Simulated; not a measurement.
**C: what a guessed cell relaxes into**

The task: take a trial cell of C to zero force and stress.

Method: DFT PBE, scalar-relativistic, plane waves, PAW.

2 further runs of the same task are left out: 1 that didn't finish, 1 set aside as unsound or not needed. Runs told in other sessions of the task aren't counted.

## Step 1: The starting structure

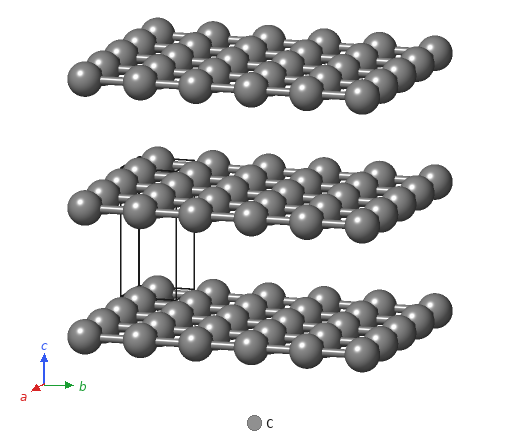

The starting structure, seen slightly off an axis (carbon grey). 5×6×2 cells are drawn. Atoms on the faces are drawn again on the opposite ones.

Structure file:

```cif
data_structure
_symmetry_space_group_name_H-M 'P4/mmm'
_symmetry_Int_Tables_number 123
_cell_length_a 1.3734
_cell_length_b 1.3734
_cell_length_c 3.0931
_cell_angle_alpha 90.000
_cell_angle_beta 90.000
_cell_angle_gamma 90.000
_cell_volume 5.83
loop_
_atom_site_label
_atom_site_type_symbol
_atom_site_symmetry_multiplicity
_atom_site_Wyckoff_symbol
_atom_site_fract_x
_atom_site_fract_y
_atom_site_fract_z
_atom_site_occupancy
C1 C 1 c 0.50000 0.50000 0.00000 1
```

The cell is invented: random cell by space group and Wyckoff sites (P4/mmm, No. 123). Its size is a rough estimate.

## Step 2: A first look at the guess

Contents of input.yaml:

```yaml
crystal:
  lattice:
    - [1.37341775, 0.0, 0.0]
    - [0.0, 1.37341775, 0.0]
    - [0.0, 0.0, 3.09311398]
  atoms:
    - { symbol: C, position: [0.5, 0.5, 0.0] }
basis:
  ecutwfc: 420
kpoints:
  mp_grid: { grid: [12, 12, 6] }
hamiltonian:
  xc: pbe
scf:
  occupations: { method: gaussian, width: 0.1 }
  lower_state_search: "off"
output:
  forces: true
  stress: true
  eigenvalues: true
```

Launch:

```bash
> dft run input.yaml --threads 1 --pin off --max-ram 2560MiB --backend cpu --events-out ev --progress --plain --runs-dir out
```

Log, cut to the lines that bear on the results:

```text
Warning: RAYON_NUM_THREADS=1 ignored (pool sized by the plan → 1); use --threads N
[...]
Pseudopotentials: kind: paw
Pseudopotential: C, paw, valence charge 4, recommended cutoff 420 eV (normal), C.paw
Functional definition: PBE
[...]
Crystal: 1 atoms, lattice volume = 5.834 Å³
Basis set: ecut = 420 eV, 127 PW (Γ), exchange–correlation on 20×20×48 points (8 copies of the dense FFT grid, shifted against one another)
Bands: 6, of which v1, the nominal top of the filled ones, is band 2 counted from 1 (1 counted from 0)
Symmetry: 16 space group operations
Space group: P4/mmm (ITA 123), of the structure as read, at distance tolerance 1.8e-5 Å
k-points: 112 of 864
[...]
SCF iter   6: F=-246.374563 eV  HF=-246.374563 eV  |F-HF|=2.08e-10  |Δ(HF+E_count)|=   2.08e-8  Δρ=3.22e-6  dr2=2.47e-10  ethr=2.50e-9  ⟨swp⟩=5.1  Hψ=3445  notcnv=0
[...]
SCF converged after 6 iterations
Free energy (F): -246.374563 eV
[...]
E sigma→0 (E₀):  -246.373460 eV
Entropy (-TS):   -0.002208 eV (-2.208 meV/atom)
Fermi energy:    13.162690 eV
[...]
--- Forces (eV/Å), atoms counted from 1 ---
  atom   1  C      0.00000000     0.00000000    -0.00000000
[...]
--- Stress (GPa, compression-positive) ---
      359.770237      -0.000000       0.000000
       -0.000000     359.770237       0.000000
        0.000000       0.000000      -1.436628
  P = ⅓ Tr σ = 239.3679 GPa (2393.679 kbar)
--- Band table (eV; the first three rows and the last of 112) ---
  k-point 0: bands = ["-12.4572", "2.4290", "15.3944", "37.8594", "37.8594", "46.5900"]
[...]
```

It took 1.4 s on 1 thread of Intel Xeon at 2.50GHz (Skylake/Cascade Lake), shared host; peak memory 0.26 GiB.

Read-out: pressure 239.4 GPa, largest force 0.00 eV/Å, gap on this mesh none (metal). A guess like this is first relaxed loosely on the coarse mesh.

## Step 3: Spin check on a coarse mesh

input.yaml, as its differences from that of step 2:

```diff
@@ -6,3 +6,3 @@
   atoms:
-    - { symbol: C, position: [0.5, 0.5, 0.0] }
+    - { symbol: C, position: [0.5, 0.5, 0.0], spin: 1.0 }
 basis:
@@ -20 +20,4 @@
   eigenvalues: true
+  populations: true
+magnetization:
+  spin_polarized: true
```

Launch:

```bash
> dft run input.yaml --threads 1 --pin off --max-ram 2560MiB --backend cpu --events-out ev --progress --plain --runs-dir out
```

Log, cut to the lines that bear on the results:

```text
[...]
SCF converged after 15 iterations
Magnetization: 0.0000 μB (2.0000 up, 2.0000 down)
Absolute magnetization: 0.0000 μB (∫|ρ↑−ρ↓|, with the PAW one-centre terms)
Spin contamination: 0.0000 ħ² per cell (⟨S²⟩ above its minimum at these occupations)
Per-site moments (μB) at R_I (Å): [(2.3787613880418825e-7, 0.566534821875)]
Free energy (F): -246.374563 eV
[...]
E sigma→0 (E₀):  -246.373460 eV
[...]
      359.769877      -0.000000       0.000000
       -0.000000     359.769877       0.000000
        0.000000       0.000000      -1.436697
  P = ⅓ Tr σ = 239.3677 GPa (2393.677 kbar)
--- Band table (eV; the first three rows and the last of 224) ---
  k-point 0 ↑: bands = ["-12.4572", "2.4290", "15.3945", "37.8594", "37.8594", "46.5900", "56.0875"]
[...]
--- Löwdin populations: 1 site ---
  site symbol       q [e]    m [muB]
     0      C      3.9516     0.0000
  spilling = 0.012090 (of n_electrons = 4.000000)
```

It took 4.7 s on 1 thread of Intel Xeon at 2.50GHz (Skylake/Cascade Lake), shared host; peak memory 0.26 GiB.

Site by site:

```csv
atom,Löwdin electrons
C1,3.95
```

The same cell is solved with trial moments on C. The largest site moment that stays is 0.00 μB and the cell's total 0.00 μB. The workflow keeps spin only above 0.25 μB on a site, so the next run goes without spin.

(Part 1 of 3 ends here.)
